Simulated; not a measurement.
# Run report: WH₅ClO₄, geometry relaxation (part 2 of 2)

WH₅ClO₄; RKS BHLYP-D4/def2-SVP. It belongs to a series of runs on one base structure; here: end point B relaxed.

Geometry of the input (Å):
```
W  -0.7002  -0.1537  -0.2363
H  1.8453  0.8157  0.8348
O  2.3645  0.1302  0.3656
H  2.8097  -0.3746  1.0431
Cl -0.2685  1.8633  0.8756
O  -2.5624  0.0291  -0.1153
H  -2.9522  0.0023  0.7683
O  -0.5508  -1.9996  0.0057
H  -0.2354  -2.5874  0.6861
O  0.4894  0.1210  -1.6440
H  1.4100  0.0408  -1.3461
```

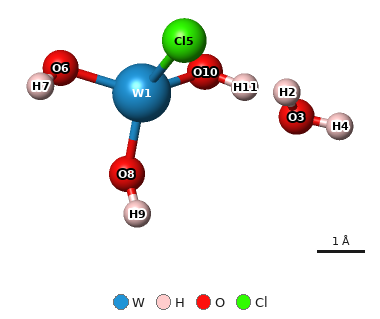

Fig. 1: The geometry at step 21 of the log (ball-and-stick view, seen at a tilt; atoms are numbered from 1 in the order of the input).

## Output, continued
```
Atom 10 at     1.486866    -0.148392    -0.790035 Å, force     0.001690    -0.002774     0.000345 eV/Å
Dipole moment:     0.399949    -0.225392     0.555192 e Å
```

## Trajectory as extended XYZ (Å, eV, eV/Å), 10 of the 37 frames kept, from step=1 to step=37
```
11
Properties=species:S:1:pos:R:3:forces:R:3 step=1 energy=-22603.17558
W    -0.7002   -0.1537   -0.2363   -0.1563  -0.0918  -0.0240
H     1.8453    0.8157    0.8348    0.6764  -0.5717  -0.3498
O     2.3645    0.1302    0.3656   -0.5619   0.6236   0.4056
H     2.8097   -0.3746    1.0431    0.0009   0.0123   0.0048
Cl   -0.2685    1.8633    0.8756   -0.0078  -0.0324  -0.0050
O    -2.5624    0.0291   -0.1153    0.0145   0.0067   0.0073
H    -2.9522    0.0023    0.7683    0.0434  -0.0092  -0.0346
O    -0.5508   -1.9996    0.0057   -0.0090   0.0743   0.0171
H    -0.2354   -2.5874    0.6861   -0.0004  -0.0168  -0.0034
O     0.4894    0.1210   -1.6440   -0.0308   0.0023  -0.0393
H     1.4100    0.0408   -1.3461    0.0309   0.0027   0.0213
11
Properties=species:S:1:pos:R:3:forces:R:3 step=5 energy=-22603.20451
W    -0.7244   -0.1600   -0.2342   -0.0847   0.0001  -0.0484
H     1.9878    0.8654    0.8899    0.1844  -0.1731  -0.1171
O     2.4074    0.1802    0.3557   -0.0630   0.0368   0.2150
H     2.8452   -0.4127    0.9679   -0.0789   0.1495  -0.0833
Cl   -0.3062    1.8543    0.8766    0.0098  -0.0205   0.0040
O    -2.5887    0.0192   -0.1451    0.0022   0.0029   0.0175
H    -2.9948   -0.0256    0.7303    0.0412  -0.0020  -0.0271
O    -0.5870   -2.0052    0.0212    0.0245   0.0126   0.0070
H    -0.2812   -2.5932    0.7059   -0.0056  -0.0004  -0.0079
O     0.4880    0.1071   -1.6247   -0.0951  -0.0130  -0.0193
H     1.4033    0.0575   -1.3059    0.0652   0.0070   0.0595
11
Properties=species:S:1:pos:R:3:forces:R:3 step=9 energy=-22603.21508
W    -0.7862   -0.1868   -0.2365    0.0115   0.0151  -0.0385
H     2.1127    0.9226    0.8591   -0.0145  -0.0040  -0.0558
O     2.4855    0.2089    0.3362    0.1102  -0.0536   0.2149
H     3.0524   -0.2815    0.9332   -0.0985   0.0692  -0.1598
Cl   -0.3300    1.7960    0.9106    0.0161  -0.0083   0.0044
O    -2.6462    0.0425   -0.1802    0.0075  -0.0117  -0.0080
H    -3.0561   -0.0230    0.6915   -0.0169   0.0004   0.0105
O    -0.6879   -2.0367   -0.0062   -0.0141   0.0010   0.0009
H    -0.3887   -2.6417    0.6663    0.0027   0.0015   0.0014
O     0.4982    0.0678   -1.5584    0.0150  -0.0126   0.0608
H     1.3957    0.0191   -1.1780   -0.0191   0.0033  -0.0307
11
Properties=species:S:1:pos:R:3:forces:R:3 step=13 energy=-22603.21794
W    -0.8084   -0.2002   -0.2317    0.0100  -0.0171   0.0034
H     2.1219    0.9263    0.8685    0.0172  -0.0192  -0.0035
O     2.5015    0.2177    0.3447   -0.0066   0.0017   0.0074
H     3.1972   -0.1725    0.8692   -0.0137   0.0194  -0.0070
Cl   -0.3146    1.7575    0.9429    0.0008   0.0056  -0.0015
O    -2.6645    0.0646   -0.1998   -0.0051   0.0086   0.0003
H    -3.0975   -0.0223    0.6588   -0.0023  -0.0028  -0.0012
O    -0.7528   -2.0530   -0.0114   -0.0089  -0.0070  -0.0011
H    -0.4464   -2.6635    0.6531    0.0038   0.0022   0.0027
O     0.5090    0.0341   -1.5218    0.0011   0.0178  -0.0065
H     1.4040   -0.0016   -1.1349    0.0037  -0.0091   0.0071
11
Properties=species:S:1:pos:R:3:forces:R:3 step=17 energy=-22603.22039
W    -0.8189   -0.2015   -0.2317   -0.0025  -0.0155   0.0059
H     2.1181    0.8968    0.8915   -0.0044  -0.0132  -0.0118
O     2.4650    0.1539    0.3928    0.1495  -0.0273   0.1029
H     3.3037   -0.0776    0.7929   -0.1474   0.0423  -0.0913
Cl   -0.3189    1.7548    0.9434    0.0057   0.0000  -0.0015
O    -2.6735    0.0761   -0.2123   -0.0030   0.0005  -0.0058
H    -3.1148   -0.0190    0.6411    0.0003  -0.0018   0.0012
O    -0.7724   -2.0546   -0.0112   -0.0135   0.0071  -0.0004
H    -0.4552   -2.6618    0.6514    0.0057   0.0015   0.0023
O     0.5128    0.0295   -1.5086    0.0055   0.0118  -0.0047
H     1.4035   -0.0095   -1.1116    0.0041  -0.0054   0.0032
11
Properties=species:S:1:pos:R:3:forces:R:3 step=21 energy=-22603.21992 accepted=F
W    -0.8504   -0.2078   -0.2621    0.1500  -0.1552   0.2387
H     2.1249    0.8613    0.9388   -0.0020  -0.0240  -0.0168
O     2.4932    0.1136    0.4625    0.1428   0.0151   0.0216
H     3.4351    0.1168    0.6360   -0.1678   0.0050  -0.0489
Cl   -0.2971    1.7116    0.9523   -0.0204  -0.0015  -0.0406
O    -2.6991    0.1033   -0.2224   -0.0570   0.0462  -0.0897
H    -3.1484   -0.0281    0.6212    0.0044   0.0013  -0.0080
O    -0.8444   -2.0609   -0.0272   -0.0409   0.0360  -0.0373
H    -0.5292   -2.6654    0.6395    0.0139   0.0281  -0.0079
O     0.5475   -0.0189   -1.4734   -0.0555   0.0717  -0.0299
H     1.4174   -0.0384   -1.0275    0.0325  -0.0225   0.0188
11
Properties=species:S:1:pos:R:3:forces:R:3 step=25 energy=-22603.22800
W    -0.8464   -0.2237   -0.2248    0.0127  -0.0242   0.0011
H     2.1299    0.8545    0.9333    0.0029  -0.0125  -0.0072
O     2.5127    0.1108    0.4621    0.1804   0.0281   0.0254
H     3.4629    0.1865    0.5608   -0.1920  -0.0118  -0.0308
Cl   -0.3017    1.6986    0.9868    0.0045  -0.0016   0.0008
O    -2.6905    0.1185   -0.2516   -0.0061   0.0020  -0.0118
H    -3.1690   -0.0034    0.5777    0.0040   0.0017  -0.0008
O    -0.8687   -2.0791   -0.0212   -0.0004   0.0154   0.0089
H    -0.5549   -2.6970    0.6337   -0.0023   0.0028  -0.0106
O     0.5520   -0.0238   -1.4320   -0.0256   0.0015   0.0129
H     1.4231   -0.0548   -0.9873    0.0219  -0.0013   0.0121
11
Properties=species:S:1:pos:R:3:forces:R:3 step=29 energy=-22603.23088
W    -0.8583   -0.2549   -0.2141    0.1243   0.1134   0.0786
H     2.1388    0.8461    0.9486    0.0122   0.0008  -0.0021
O     2.5748    0.1335    0.4748    0.0177  -0.0010  -0.0074
H     3.4986    0.3711    0.4187   -0.0293   0.0045   0.0037
Cl   -0.2724    1.6439    1.0365   -0.0283  -0.0949  -0.0695
O    -2.6852    0.1580   -0.2767   -0.0487  -0.0002  -0.0147
H    -3.1910    0.0285    0.5349   -0.0037   0.0088   0.0013
O    -0.9477   -2.1073   -0.0286   -0.0026  -0.0190  -0.0238
H    -0.6451   -2.7533    0.6037   -0.0046  -0.0057   0.0064
O     0.5883   -0.0828   -1.3656   -0.0466  -0.0101   0.0220
H     1.4486   -0.0957   -0.8944    0.0097   0.0035   0.0054
11
Properties=species:S:1:pos:R:3:forces:R:3 step=33 energy=-22603.23307
W    -0.8615   -0.2786   -0.1944   -0.0187  -0.0185  -0.0256
H     2.1689    0.8611    0.9568    0.0174  -0.0099  -0.0106
O     2.6281    0.1697    0.4730    0.0936   0.0409  -0.0104
H     3.5192    0.4890    0.3300   -0.1135  -0.0299   0.0186
Cl   -0.2623    1.5979    1.0664    0.0047   0.0094   0.0124
O    -2.6792    0.1775   -0.2926    0.0073  -0.0056   0.0074
H    -3.2070    0.0584    0.5066    0.0041   0.0025  -0.0063
O    -1.0024   -2.1315   -0.0434    0.0103   0.0075   0.0129
H    -0.7317   -2.8027    0.5774   -0.0078   0.0055  -0.0088
O     0.6106   -0.1285   -1.3122    0.0014  -0.0023   0.0223
H     1.4667   -0.1252   -0.8300    0.0012   0.0005  -0.0118
11
Properties=species:S:1:pos:R:3:forces:R:3 step=37 energy=-22603.23392
W    -0.8623   -0.2991   -0.1868   -0.0016  -0.0093  -0.0081
H     2.1786    0.8549    0.9681    0.0012  -0.0004  -0.0011
O     2.6669    0.1946    0.4700    0.0030   0.0047  -0.0013
H     3.5100    0.5929    0.2608   -0.0034  -0.0019   0.0002
Cl   -0.2476    1.5603    1.0959    0.0013   0.0003   0.0012
O    -2.6687    0.1951   -0.3044    0.0000  -0.0006   0.0021
H    -3.2103    0.0865    0.4867   -0.0007   0.0010  -0.0015
O    -1.0394   -2.1490   -0.0517   -0.0017   0.0065   0.0047
H    -0.7966   -2.8348    0.5642   -0.0003  -0.0031  -0.0017
O     0.6320   -0.1659   -1.2751    0.0005   0.0056   0.0052
H     1.4869   -0.1484   -0.7900    0.0017  -0.0028   0.0003
```

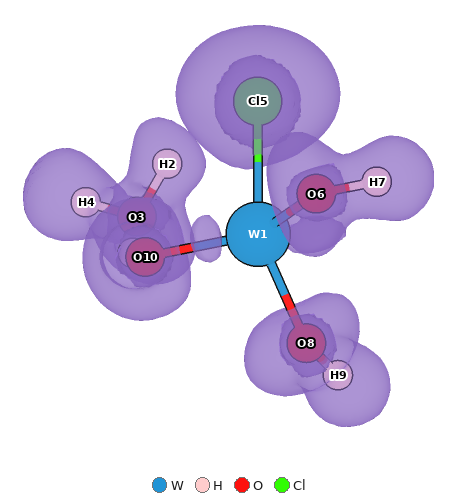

Fig. 2: Isosurface of the ELF at 0.75 (purple), seen at an oblique angle. Only the valence region is drawn (cores and ρ < 0.01 e/Å³ removed). Values along some short contacts: O3···H11 (1.76 Å): the ELF is only about 0.15 between them (by its geometry a hydrogen bond between the two molecules, with no shared pair). W–O (1.85 Å): the ELF peaks at about 0.85 in the valence shell of O, 0.6 Å from its nucleus, and drops to about 0.30 between the two atoms.

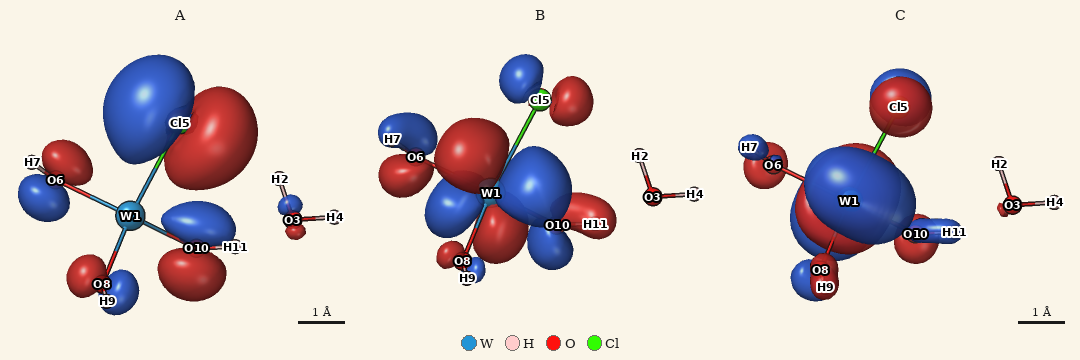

Fig. 3: Three frontier orbitals at ±0.1 Å⁻³ᐟ² (red and blue are the two phases). A is the HOMO−1 (−10.03 eV). C is the HOMO (−6.44 eV). By Hirshfeld shares it lies mainly on W1 (80 %). B is the LUMO (−0.74 eV). It lies mainly on W1 (70 %) and O6 (10 %). The HOMO–LUMO gap is 5.70 eV between the orbital energies.

## Results in brief

- outcome: converged
- total energy: −22603.2341 eV
- mean-field energy: −22602.8804 eV
- largest force (length of the vector) at the end: 0.012 eV/Å
- wall time: 2.1 min (CPU time 7.8 min)
- peak memory: 0.35 GiB

Hardware used: 4 threads of Arm Neoverse V1. The host was shared, and the program was a development build.
